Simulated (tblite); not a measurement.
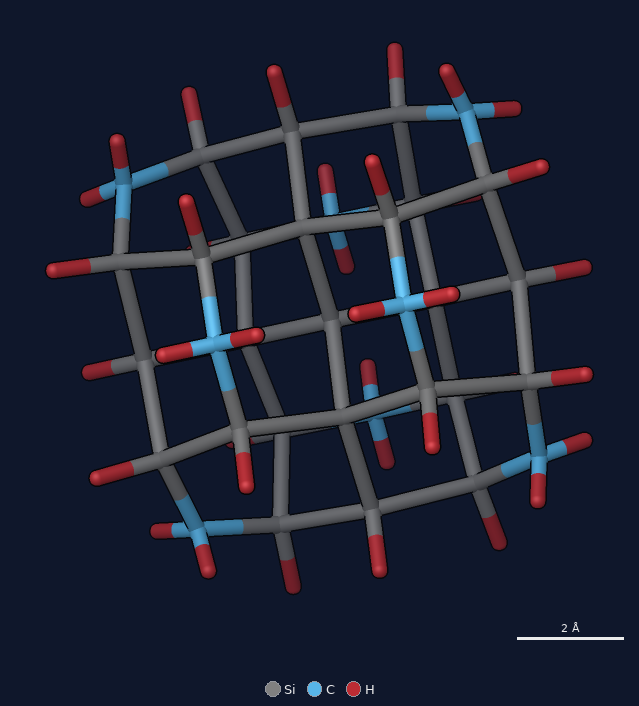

Fig. 1: The starting structure (stick view, seen at a tilt). Bond lengths as drawn: C–H 1.06 to 1.07 Å, C–Si 1.86 to 1.88 Å, H–Si 1.41 to 1.43 Å and Si–Si 2.23 to 2.25 Å.

Geometry relaxation of C8H36Si25

- system: C8H36Si25
- method: GFN2-xTB geometry optimisation, gas phase (tblite 0.8.0)

Input
```
{"job": {"kind": "relax", "xc": "GFN2-xTB", "basis": "xTB"}, "charge": 0, "multiplicity": 1}
Si    -2.556500     0.108500    -2.485700
Si     0.028500    -2.585900    -2.595400
Si    -1.179500    -1.175700     3.886500
Si    -2.562100    -0.105900     2.477900
Si    -0.032700    -2.589700     2.591900
Si    -2.564700    -2.484600     0.107700
Si     0.000100     0.001700    -0.003300
Si    -1.284700    -1.299500    -1.300700
Si    -1.182000    -3.887600     1.173000
Si    -0.034500     2.587700    -2.586900
Si    -1.186800     1.172200    -3.887600
Si     0.029200     2.586500     2.588500
Si    -2.564800     2.484800    -0.105300
Si    -1.182500     3.884900    -1.176100
Si    -1.290300     1.307300     1.302400
Si     2.559500    -0.109700    -2.477800
Si     1.185100    -1.171500    -3.884600
Si     2.560300     0.106900     2.483100
Si     2.560800    -2.482300    -0.107800
Si     1.187500    -3.884600    -1.170700
Si     1.285800    -1.298400     1.303700
Si     1.183800     1.174900     3.885300
Si     2.564800     2.488700     0.116900
Si     1.283900     1.297900    -1.303700
Si     1.185200     3.888100     1.174300
C     -3.388600     1.303100    -1.301500
H     -3.818500     1.993200    -1.991600
H     -3.991600     0.689100    -0.687300
C      0.000600     0.000400    -4.729700
H     -0.661000    -0.668000    -5.220100
H      0.665700     0.669000    -5.224600
C     -3.384400    -1.302700     1.304200
H     -3.820200    -1.990800     1.989000
H     -3.988900    -0.689800     0.692200
C      0.001200    -4.725900    -0.003300
H      0.662600    -5.221300     0.665500
H     -0.662900    -5.223400    -0.672500
C      3.383400     1.306500     1.301400
H      3.820300     1.987000     1.990800
H      3.986200     0.691900     0.689700
C      3.382400    -1.306300    -1.300200
H      3.825100    -1.996500    -1.987200
H      3.995900    -0.687500    -0.692100
C      0.002600    -0.000500     4.725900
H     -0.665800     0.670100     5.225900
H      0.660200    -0.666800     5.220100
C      0.002400     4.727800    -0.000600
H      0.661800     5.226100    -0.666100
H     -0.660500     5.223900     0.668600
H     -3.484800    -0.666200    -3.234900
H     -0.787900    -3.423000    -3.412600
H     -1.947100    -1.948900     4.797600
H     -3.487100     0.666500     3.237000
H      0.783600    -3.417300     3.412700
H     -3.486000    -3.237800    -0.665400
H     -1.954200    -4.794900     1.950800
H      0.793600     3.410000    -3.417600
H     -1.951000     1.957800    -4.798600
H     -0.786900     3.415000     3.419700
H     -3.487600     3.238900     0.665900
H     -1.957500     4.798800    -1.948700
H      3.490600     0.666600    -3.238800
H      1.955400    -1.949500    -4.797100
H      3.486500    -0.663400     3.238000
H      3.492400    -3.233600     0.668900
H      1.948800    -4.796100    -1.948900
H      1.956100     1.953300     4.796700
H      3.489200     3.235200    -0.661000
H      1.949700     4.792600     1.945200
```

The first line tells a small driver script what to run in tblite; the rest is the geometry in Å.

Machine: 4 CPU threads, shared host.

Run as:
```bash
OMP_NUM_THREADS=4 python <driver script> task.json out
```

What the program printed
```
step      E/eV     max force
  0   -2123.42864    1.621
  1   -2124.33520    1.173
  2   -2125.88688    1.318
  3   -2126.90534    1.774
  4   -2128.03304    1.574
  5   -2128.64304    0.704
  6   -2128.90186    0.624
  7   -2129.12655    0.739
  8   -2129.34913    0.558
  9   -2129.49496    0.524
 10   -2129.61524    0.344
 11   -2129.71554    0.449
 12   -2129.82160    0.437
 13   -2129.94122    0.474
 14   -2130.04800    0.381
 15   -2130.10328    0.243
 16   -2130.12788    0.200
 17   -2130.14757    0.174
 18   -2130.16627    0.172
 19   -2130.18614    0.215
 20   -2130.20938    0.282
 21   -2130.23593    0.329
 22   -2130.26047    0.318
 23   -2130.27936    0.246
 24   -2130.29288    0.148
 25   -2130.30361    0.142
 26   -2130.31415    0.179
 27   -2130.32491    0.187
 28   -2130.33620    0.161
 29   -2130.34821    0.154
 30   -2130.35942    0.145
 31   -2130.36844    0.173
 32   -2130.37707    0.197
 33   -2130.38751    0.186
 34   -2130.39812    0.150
 35   -2130.40549    0.117
 36   -2130.41005    0.110
 37   -2130.41365    0.102
 38   -2130.41898    0.141
 39   -2130.42605    0.147
 40   -2130.43240    0.119
 41   -2130.43623    0.077
 42   -2130.43852    0.061
 43   -2130.44082    0.081
 44   -2130.44401    0.106
 45   -2130.44766    0.118
 46   -2130.45091    0.101
 47   -2130.45326    0.104
 48   -2130.45501    0.084
 49   -2130.45653    0.055
 50   -2130.45782    0.049
 51   -2130.45884    0.039
 52   -2130.45972    0.044
 53   -2130.46070    0.058
 54   -2130.46198    0.067
 55   -2130.46363    0.066
 56   -2130.46531    0.064
 57   -2130.46657    0.049
 58   -2130.46735    0.035
 59   -2130.46793    0.029
 60   -2130.46846    0.035
 61   -2130.46899    0.034
 62   -2130.46955    0.040
 63   -2130.47011    0.035
 64   -2130.47062    0.028
 65   -2130.47099    0.025
 66   -2130.47124    0.018
```

Trajectory as extended XYZ (Å, eV, eV/Å), 3 of the 24 frames kept, from step=0 to step=66
```
69
Properties=species:S:1:pos:R:3:forces:R:3 step=0 energy=-2123.42864
Si   -2.5565    0.1085   -2.4857    0.1030  -0.0410  -0.0090
Si    0.0285   -2.5859   -2.5954   -0.2630  -0.6060  -0.3040
Si   -1.1795   -1.1757    3.8865   -0.3370  -0.1050  -0.4420
Si   -2.5621   -0.1059    2.4779    0.3500   0.0160   0.3630
Si   -0.0327   -2.5897    2.5919    0.3480  -0.4640   0.3200
Si   -2.5647   -2.4846    0.1077    0.4080  -0.1110  -0.0480
Si    0.0001    0.0017   -0.0033   -0.0620   0.0250   0.1760
Si   -1.2847   -1.2995   -1.3007   -0.6530  -0.3460  -0.2380
Si   -1.1820   -3.8876    1.1730   -0.2300   0.4020   0.2420
Si   -0.0345    2.5877   -2.5869    0.4300   0.4770  -0.6290
Si   -1.1868    1.1722   -3.8876   -0.1020   0.3690   0.2380
Si    0.0292    2.5865    2.5885   -0.3000   0.5990   0.4940
Si   -2.5648    2.4848   -0.1053    0.3030   0.1770  -0.0650
Si   -1.1825    3.8849   -1.1761   -0.2790  -0.2530  -0.1730
Si   -1.2903    1.3073    1.3024   -0.5070   0.1300   0.1610
Si    2.5595   -0.1097   -2.4778   -0.0750   0.1390  -0.3200
Si    1.1851   -1.1715   -3.8846    0.2190  -0.2700   0.2440
Si    2.5603    0.1069    2.4831   -0.2230   0.0300   0.1530
Si    2.5608   -2.4823   -0.1078   -0.2110  -0.1970   0.2580
Si    1.1875   -3.8846   -1.1707    0.0410   0.4610  -0.4100
Si    1.2858   -1.2984    1.3037    0.5280  -0.3320   0.1870
Si    1.1838    1.1749    3.8853    0.2470   0.2890  -0.2860
Si    2.5648    2.4887    0.1169   -0.4630   0.0260  -0.3590
Si    1.2839    1.2979   -1.3037    0.7500   0.4960  -0.0740
Si    1.1852    3.8881    1.1743   -0.0080  -0.4870   0.2180
C    -3.3886    1.3031   -1.3015    1.0870   0.2740  -0.3490
H    -3.8185    1.9932   -1.9916   -1.4850   0.1390  -0.1520
H    -3.9916    0.6891   -0.6873   -1.3890  -0.0550   0.0270
C     0.0006    0.0004   -4.7297    0.0840   0.1050   1.1410
H    -0.6610   -0.6680   -5.2201   -0.0870  -0.1440  -1.5810
H     0.6657    0.6690   -5.2246   -0.0130   0.0460  -1.4910
C    -3.3844   -1.3027    1.3042    0.9950  -0.3250   0.2240
H    -3.8202   -1.9908    1.9890   -1.4940  -0.1970   0.2200
H    -3.9889   -0.6898    0.6922   -1.4140   0.0750  -0.0900
C     0.0012   -4.7259   -0.0033   -0.0920   1.0170  -0.0110
H     0.6626   -5.2213    0.6655    0.0450  -1.5320   0.0890
H    -0.6629   -5.2234   -0.6725    0.0260  -1.4610  -0.0280
C     3.3834    1.3065    1.3014   -1.0160   0.1160   0.3950
H     3.8203    1.9870    1.9908    1.5300   0.2360   0.2510
H     3.9862    0.6919    0.6897    1.4090  -0.0880  -0.0920
C     3.3824   -1.3063   -1.3002   -0.7420  -0.2100  -0.3320
H     3.8251   -1.9965   -1.9872    1.3890  -0.0780  -0.1070
H     3.9959   -0.6875   -0.6921    1.2540  -0.0560  -0.0220
C     0.0026   -0.0005    4.7259   -0.2470   0.2530  -1.0160
H    -0.6658    0.6701    5.2259    0.1160  -0.0710   1.3850
H     0.6602   -0.6668    5.2201    0.1530  -0.1770   1.6040
C     0.0024    4.7278   -0.0006   -0.1080  -1.1000   0.0360
H     0.6618    5.2261   -0.6661    0.0850   1.5410  -0.1340
H    -0.6605    5.2239    0.6686   -0.0240   1.4850   0.0540
H    -3.4848   -0.6662   -3.2349   -0.9880  -0.4360  -0.4040
H    -0.7879   -3.4230   -3.4126   -0.6370  -0.5330  -0.5420
H    -1.9471   -1.9489    4.7976   -0.4610  -0.4560   1.0430
H    -3.4871    0.6665    3.2370   -0.9630   0.4060   0.3840
H     0.7836   -3.4173    3.4127    0.6910  -0.5890   0.5890
H    -3.4860   -3.2378   -0.6654   -1.0420  -0.4380  -0.4730
H    -1.9542   -4.7949    1.9508   -0.4230  -1.0110   0.4270
H     0.7936    3.4100   -3.4176    0.5600   0.4670  -0.4650
H    -1.9510    1.9578   -4.7986   -0.4000   0.3940  -0.9690
H    -0.7869    3.4150    3.4197   -0.6000   0.5070   0.5040
H    -3.4876    3.2389    0.6659   -1.0340   0.4410   0.4650
H    -1.9575    4.7988   -1.9487   -0.3860   0.9590  -0.3930
H     3.4906    0.6666   -3.2388    0.8560   0.3220  -0.2910
H     1.9554   -1.9495   -4.7971    0.3990  -0.3980  -0.9690
H     3.4865   -0.6634    3.2380    1.0030  -0.4390   0.4070
H     3.4924   -3.2336    0.6689    0.9210  -0.3520   0.3800
H     1.9488   -4.7961   -1.9489    0.4680  -1.0490  -0.4670
H     1.9561    1.9533    4.7967    0.3870   0.3910   0.9570
H     3.4892    3.2352   -0.6610    1.0220   0.4300  -0.4630
H     1.9497    4.7926    1.9452    0.5490   1.1650   0.5650
69
Properties=species:S:1:pos:R:3:forces:R:3 step=27 energy=-2130.32491
Si   -2.6779    0.2389   -2.6571    0.0180  -0.0240   0.0300
Si   -0.1947   -2.7104   -2.7119    0.1010  -0.1240  -0.0960
Si   -1.1244   -1.2976    4.0290   -0.0020  -0.0590  -0.0550
Si   -2.6784   -0.2381    2.6550    0.0200   0.0310   0.0210
Si    0.1953   -2.7119    2.7129   -0.0950  -0.1010   0.0830
Si   -2.6793   -2.6549    0.2388    0.0450  -0.0060  -0.0430
Si   -0.0003    0.0011    0.0037    0.0050  -0.0060  -0.0400
Si   -1.5517   -1.3440   -1.3442    0.0180   0.0900   0.0860
Si   -1.1254   -4.0279    1.2964    0.0160   0.0390   0.0830
Si    0.1967    2.7127   -2.7109   -0.1040   0.0910  -0.1250
Si   -1.1248    1.2974   -4.0286    0.0300   0.0850   0.0550
Si   -0.1954    2.7119    2.7122    0.0840   0.1200   0.0990
Si   -2.6780    2.6566   -0.2378    0.0230  -0.0190   0.0040
Si   -1.1249    4.0278   -1.2983    0.0230  -0.0260  -0.0510
Si   -1.5508    1.3421    1.3414    0.0150  -0.0560  -0.0510
Si    2.6791   -0.2387   -2.6547   -0.0220   0.0390  -0.0160
Si    1.1263   -1.2969   -4.0285   -0.0210  -0.0680   0.0600
Si    2.6787    0.2390    2.6563   -0.0320  -0.0350   0.0020
Si    2.6789   -2.6552   -0.2384   -0.0240   0.0050   0.0530
Si    1.1268   -4.0284   -1.2960   -0.0380   0.0650  -0.0900
Si    1.5502   -1.3415    1.3437   -0.0060   0.0590  -0.0750
Si    1.1254    1.2976    4.0288   -0.0230   0.0770  -0.0490
Si    2.6789    2.6566    0.2403   -0.0250  -0.0150  -0.0520
Si    1.5522    1.3445   -1.3455   -0.0100  -0.0760   0.1180
Si    1.1261    4.0304    1.2972   -0.0470  -0.0830   0.0780
C    -3.5492    1.4606   -1.4604   -0.0570   0.0200  -0.0170
H    -4.2198    2.0698   -2.0698   -0.0080   0.0180  -0.0160
H    -4.2138    0.8475   -0.8464   -0.0070   0.0410  -0.0470
C     0.0009    0.0003   -4.8833   -0.0060  -0.0010  -0.0490
H    -0.6506   -0.5710   -5.5503    0.0280  -0.0040  -0.0110
H     0.6513    0.5715   -5.5511   -0.0220   0.0060  -0.0130
C    -3.5491   -1.4601    1.4601   -0.0650  -0.0110   0.0270
H    -4.2194   -2.0690    2.0690   -0.0170  -0.0280   0.0310
H    -4.2137   -0.8469    0.8474   -0.0190  -0.0310   0.0310
C     0.0000   -4.8838   -0.0006   -0.0010  -0.0390   0.0080
H     0.6510   -5.5512    0.5705   -0.0280  -0.0140   0.0070
H    -0.6514   -5.5504   -0.5720    0.0260  -0.0130  -0.0060
C     3.5497    1.4594    1.4611    0.0600   0.0390   0.0040
H     4.2202    2.0692    2.0692    0.0170   0.0200   0.0270
H     4.2136    0.8466    0.8467    0.0140   0.0370   0.0400
C     3.5496   -1.4600   -1.4597    0.0580  -0.0240  -0.0170
H     4.2199   -2.0689   -2.0681    0.0190  -0.0350  -0.0380
H     4.2149   -0.8477   -0.8473    0.0200  -0.0230  -0.0230
C     0.0000    0.0005    4.8840    0.0110  -0.0120   0.0430
H    -0.6506    0.5706    5.5524    0.0220   0.0090   0.0140
H     0.6519   -0.5715    5.5501   -0.0270  -0.0010   0.0130
C    -0.0002    4.8846   -0.0001    0.0060   0.0410  -0.0020
H     0.6529    5.5512   -0.5703   -0.0400   0.0120  -0.0060
H    -0.6515    5.5520    0.5713    0.0310   0.0080  -0.0050
H    -3.8200   -0.3879   -3.3775    0.0360   0.0410  -0.0150
H    -0.9888   -3.5982   -3.5989   -0.0280   0.0270   0.0270
H    -1.7849   -1.9357    5.1994    0.0250  -0.0420  -0.0580
H    -3.8214    0.3894    3.3779    0.0600  -0.0530  -0.0030
H     0.9892   -3.5986    3.5990    0.0390   0.0160  -0.0170
H    -3.8203   -3.3759   -0.3895    0.0350  -0.0150   0.0430
H    -1.7850   -5.1994    1.9359    0.0300   0.0700   0.0360
H     0.9904    3.5995   -3.5982    0.0340  -0.0210   0.0210
H    -1.7838    1.9370   -5.1988    0.0240   0.0430   0.0560
H    -0.9910    3.6002    3.5990   -0.0210  -0.0380  -0.0360
H    -3.8198    3.3777    0.3882    0.0360   0.0150  -0.0380
H    -1.7831    5.1990   -1.9373    0.0230  -0.0610  -0.0430
H     3.8212    0.3896   -3.3767   -0.0490  -0.0500  -0.0050
H     1.7848   -1.9360   -5.1983   -0.0180  -0.0470   0.0480
H     3.8198   -0.3888    3.3778   -0.0380   0.0420   0.0130
H     3.8210   -3.3765    0.3907   -0.0500  -0.0030  -0.0490
H     1.7857   -5.1981   -1.9355   -0.0190   0.0500  -0.0460
H     1.7836    1.9378    5.1992   -0.0220   0.0420  -0.0570
H     3.8208    3.3783   -0.3883   -0.0460   0.0050   0.0500
H     1.7833    5.1994    1.9368   -0.0110  -0.0370   0.0520
69
Properties=species:S:1:pos:R:3:forces:R:3 step=66 energy=-2130.47124
Si   -2.6380    0.2892   -2.6764    0.0000   0.0070   0.0070
Si   -0.2977   -2.7124   -2.7126    0.0030   0.0060  -0.0030
Si   -1.0498   -1.3361    4.0269    0.0060  -0.0080   0.0000
Si   -2.6392   -0.2884    2.6755    0.0080  -0.0090  -0.0010
Si    0.2983   -2.7123    2.7128   -0.0080  -0.0010   0.0060
Si   -2.6383   -2.6759    0.2889   -0.0020   0.0090   0.0020
Si    0.0000    0.0007    0.0005    0.0030  -0.0030  -0.0030
Si   -1.5826   -1.3083   -1.3094   -0.0080  -0.0040   0.0080
Si   -1.0488   -4.0269    1.3370    0.0000   0.0060   0.0010
Si    0.2980    2.7135   -2.7127    0.0070  -0.0050   0.0030
Si   -1.0488    1.3374   -4.0268    0.0050   0.0000  -0.0030
Si   -0.2976    2.7132    2.7137   -0.0060  -0.0050  -0.0120
Si   -2.6382    2.6765   -0.2895   -0.0020  -0.0050   0.0020
Si   -1.0486    4.0277   -1.3368   -0.0030  -0.0070  -0.0010
Si   -1.5830    1.3087    1.3090   -0.0050   0.0130  -0.0010
Si    2.6392   -0.2879   -2.6754   -0.0020  -0.0160   0.0060
Si    1.0502   -1.3362   -4.0266   -0.0050  -0.0050  -0.0030
Si    2.6386    0.2894    2.6768    0.0030   0.0040  -0.0100
Si    2.6390   -2.6760   -0.2884   -0.0030   0.0090  -0.0080
Si    1.0495   -4.0264   -1.3371    0.0000  -0.0050   0.0040
Si    1.5826   -1.3089    1.3096    0.0150   0.0070  -0.0060
Si    1.0491    1.3371    4.0275   -0.0010   0.0000  -0.0030
Si    2.6389    2.6762    0.2892   -0.0030  -0.0030   0.0100
Si    1.5837    1.3093   -1.3087    0.0010   0.0040   0.0020
Si    1.0489    4.0275    1.3370    0.0080  -0.0010   0.0090
C    -3.5395    1.5725   -1.5728    0.0060   0.0100  -0.0020
H    -4.0885    2.2403   -2.2400    0.0040   0.0050  -0.0080
H    -4.3111    1.0271   -1.0269    0.0050   0.0030  -0.0050
C     0.0007    0.0006   -4.9160    0.0030  -0.0020   0.0000
H    -0.6771   -0.5377   -5.5827    0.0050  -0.0090  -0.0010
H     0.6789    0.5385   -5.5825   -0.0060   0.0110  -0.0010
C    -3.5401   -1.5719    1.5721    0.0080  -0.0070   0.0040
H    -4.0889   -2.2395    2.2396    0.0020  -0.0040   0.0040
H    -4.3113   -1.0255    1.0264    0.0040  -0.0090   0.0040
C     0.0003   -4.9158   -0.0002   -0.0020  -0.0010   0.0030
H     0.6776   -5.5824    0.5387   -0.0020  -0.0020   0.0060
H    -0.6779   -5.5824   -0.5382    0.0060  -0.0010  -0.0110
C     3.5404    1.5727    1.5728   -0.0110   0.0050   0.0060
H     4.0888    2.2406    2.2406   -0.0020   0.0010   0.0010
H     4.3117    1.0266    1.0269   -0.0060   0.0090   0.0100
C     3.5401   -1.5720   -1.5720   -0.0020  -0.0070  -0.0040
H     4.0901   -2.2393   -2.2388   -0.0090  -0.0070  -0.0090
H     4.3118   -1.0264   -1.0263   -0.0060  -0.0010   0.0000
C    -0.0001    0.0003    4.9167   -0.0030  -0.0020  -0.0040
H    -0.6787    0.5385    5.5827    0.0100   0.0070   0.0040
H     0.6782   -0.5381    5.5827   -0.0100  -0.0070   0.0030
C     0.0001    4.9167    0.0000    0.0040   0.0000   0.0050
H     0.6785    5.5829   -0.5379   -0.0050   0.0050  -0.0100
H    -0.6777    5.5831    0.5385    0.0030   0.0050   0.0080
H    -3.7444   -0.3121   -3.4659   -0.0090  -0.0010  -0.0060
H    -1.1894   -3.5486   -3.5490    0.0070  -0.0100  -0.0100
H    -1.6691   -2.0711    5.1601   -0.0100   0.0040  -0.0090
H    -3.7451    0.3130    3.4655   -0.0110   0.0010   0.0050
H     1.1900   -3.5487    3.5493   -0.0080  -0.0080   0.0080
H    -3.7450   -3.4653   -0.3132   -0.0040  -0.0010   0.0030
H    -1.6689   -5.1596    2.0714   -0.0110   0.0040  -0.0010
H     1.1906    3.5495   -3.5486   -0.0080   0.0090  -0.0090
H    -1.6679    2.0716   -5.1601   -0.0120   0.0000   0.0040
H    -1.1899    3.5495    3.5493    0.0060   0.0100   0.0110
H    -3.7452    3.4663    0.3125    0.0000  -0.0020  -0.0050
H    -1.6681    5.1604   -2.0710   -0.0140   0.0000  -0.0020
H     3.7456    0.3129   -3.4651    0.0110   0.0020  -0.0060
H     1.6696   -2.0711   -5.1600    0.0090   0.0050   0.0100
H     3.7452   -0.3126    3.4664    0.0040   0.0020   0.0020
H     3.7455   -3.4658    0.3131    0.0070  -0.0030  -0.0010
H     1.6690   -5.1599   -2.0710    0.0110   0.0070   0.0010
H     1.6685    2.0714    5.1603    0.0140   0.0010  -0.0010
H     3.7453    3.4662   -0.3122    0.0070   0.0030   0.0010
H     1.6690    5.1608    2.0720    0.0070  -0.0130  -0.0070
```

Key numbers

- outcome: converged
- total energy: −2130.4712 eV
- HOMO: −8.41 eV
- LUMO: −5.76 eV
- point group: D2d
- dipole moment: 0.01 D
- wall time: 40 s (CPU time 47 s)
- peak memory: 0.13 GiB

Hardware: 4 threads of Intel Xeon 6975P-C. The machine was shared with other jobs.
